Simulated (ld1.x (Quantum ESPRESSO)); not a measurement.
**Run report: I, pseudopotential generation**

- system: iodine (I, Z = 53), core [Ar] 3d10, reference valence 4s2 4p6 4d10 5s2 5p4.5 (an ion of charge +0.5), valence charge 25.
- method: RRKJ potential, PBE, scalar-relativistic, made with ld1.x (Quantum ESPRESSO) 7.5

### Input
```
 &input
   title='I', zed=53., rel=1, dft='PBE', iswitch=3,
   config='[Kr] 4d10 5s2 5p4.5',
   nld=3, rlderiv=1.65, eminld=-16.0, emaxld=5.0, deld=0.04
 /
 &inputp
   pseudotype=2, tm=.false., lloc=-1, rcloc=0.75,
   nlcc=.true.,
   file_pseudopw='I.UPF', file_wfcaegen='ae.wfc', file_wfcncgen='nc.wfc', file_beta='beta', file_chi='chi'
 /
3
4S  1  0   2.00   0.00  0.85  0.85  0.0
4P  2  1   6.00   0.00  1.10  1.10  0.0
4D  3  2  10.00   0.00  1.50  1.50  0.0
 &test
   configts(1)='4s2 4p6 4d10 5s2 5p4.5'
 /
```

Launched with:
```bash
ld1.x < I.in > I.out
```

### Log
```
     Program LD1 v.7.5
     --------------------------- All-electron run ----------------------------

     I
     scalar relativistic calculation

     atomic number is 53.00
     dft =PBE   lsd =0 sic =0 latt =0  beta=0.20 tr2=1.0E-14
     Exchange-correlation= PBE
                           (   1   4   3   4   0   0   0)
     mesh =1247 r(mesh) =  99.95380 a.u. xmin = -7.00 dx = 0.01250
     1 Ry =  13.60569312 eV, c = 137.03599908

     n l     nl                  e(Ry)          e(Ha)          e(eV)
     1 0     1S 1( 2.00)     -2424.7003     -1212.3502    -32989.7289
     2 0     2S 1( 2.00)      -374.9100      -187.4550     -5100.9109
     2 1     2P 1( 6.00)      -336.5206      -168.2603     -4578.5964
     3 0     3S 1( 2.00)       -75.9398       -37.9699     -1033.2137
     3 1     3P 1( 6.00)       -63.5011       -31.7505      -863.9761
     4 0     4S 1( 2.00)       -13.6120        -6.8060      -185.2010
     4 1     4P 1( 6.00)        -9.7146        -4.8573      -132.1736
     3 2     3D 1(10.00)       -44.8778       -22.4389      -610.5937
     4 2     4D 1(10.00)        -4.0331        -2.0165       -54.8731
     5 0     5S 1( 2.00)        -1.5947        -0.7973       -21.6968
     5 1     5P 1( 4.50)        -0.8153        -0.4076       -11.0927

     final scf error:  8.5E-15 reached in  21 iterations

     Etot =  -14232.467336 Ry,   -7116.233668 Ha, -193642.582957 eV

     Ekin =   14939.580662 Ry,    7469.790331 Ha,  203263.349879 eV
     Encl =  -34420.541872 Ry,  -17210.270936 Ha, -468315.329839 eV
     Eh   =    5610.238103 Ry,    2805.119052 Ha,   76331.177983 eV
     Exc  =    -361.744230 Ry,    -180.872115 Ha,   -4921.780980 eV

     normalization and overlap integrals

     s(1S/1S) =  1.000000  <r> =   0.0272  <r2> =    0.0010  r(max) =   0.0175
     s(2S/2S) =  1.000000  <r> =   0.1172  <r2> =    0.0162  r(max) =   0.0995
     s(2P/2P) =  1.000000  <r> =   0.1025  <r2> =    0.0128  r(max) =   0.0794
     s(3S/3S) =  1.000000  <r> =   0.3141  <r2> =    0.1127  r(max) =   0.2843
     s(3P/3P) =  1.000000  <r> =   0.3121  <r2> =    0.1130  r(max) =   0.2807
     s(4S/4S) =  1.000000  <r> =   0.7399  <r2> =    0.6185  r(max) =   0.6820
     s(4P/4P) =  1.000000  <r> =   0.7919  <r2> =    0.7146  r(max) =   0.7169
     s(3D/3D) =  1.000000  <r> =   0.2886  <r2> =    0.0986  r(max) =   0.2327
     s(4D/4D) =  1.000000  <r> =   0.9208  <r2> =    0.9931  r(max) =   0.7825
     s(5S/5S) =  1.000000  <r> =   1.9442  <r2> =    4.2755  r(max) =   1.6984
     s(5P/5P) =  1.000000  <r> =   2.3934  <r2> =    6.5712  r(max) =   1.9981

     ------------------------ End of All-electron run ------------------------

     --------------------- Generating NC pseudopotential ---------------------

      Generating local potential from pseudized AE potential:
      Matching radius rcloc =   0.7500

      Local pseudo, rcloc= 0.744 Estimated cut-off energy=    44.19 Ry

      Computing core charge for nlcc:

       r > 0.49 : true rho core
       r < 0.49 : rho core = a sin(br)/r    a=  72.10  b=   5.51

      Integrated core pseudo-charge :  14.52

      Wfc   4S  rcut= 0.843  Estimated cut-off energy=      180.67 Ry
     l=   0 Node at 0.28074966
      This function has    1 nodes for 0 < r <    0.843

 %%%%%%%%%%%%%%%%%%%%%%%%%%%%%%%%%%%%%%%%%%%%%%%%%%%%%%%%%%%%%%%%%%%%%%%%%%%%%%
     Error in routine compute_phi (1):
     phi has nodes before r_c
 %%%%%%%%%%%%%%%%%%%%%%%%%%%%%%%%%%%%%%%%%%%%%%%%%%%%%%%%%%%%%%%%%%%%%%%%%%%%%%

     stopping ...
```

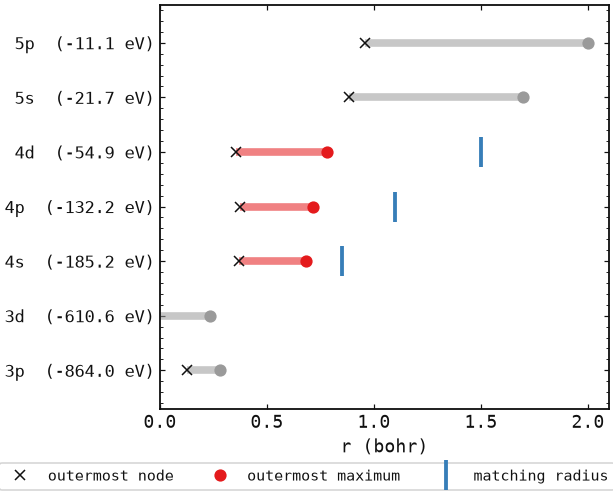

Fig. 1: Outer shells of the all-electron reference atom: each bar runs from the outermost node (or the nucleus) to the outermost maximum of u(r); the tick is the radius chosen for the pseudo-wave. Shells without a tick have no pseudo-wave of their own. Levels, nodes and maxima are from ld1.x, scalar-relativistic.

- Radii against the shells: 4s: 0.85 bohr, outside the maximum; 4p: 1.10 bohr, outside the maximum; 4d: 1.50 bohr, outside the maximum.

### Outcome

```tsv
quantity	value
outcome	ended with an error
hardware	1 CPU thread, shared host
```

### Diagnosis

The generator stopped with the message “compute_phi: phi has nodes before r_c”. In words: the RRKJ expansion in Bessel functions gave a pseudo-wave with a node inside its radius.

Run time: the run behind this lasted 0.11 s of wall time on one thread (processor not recorded).
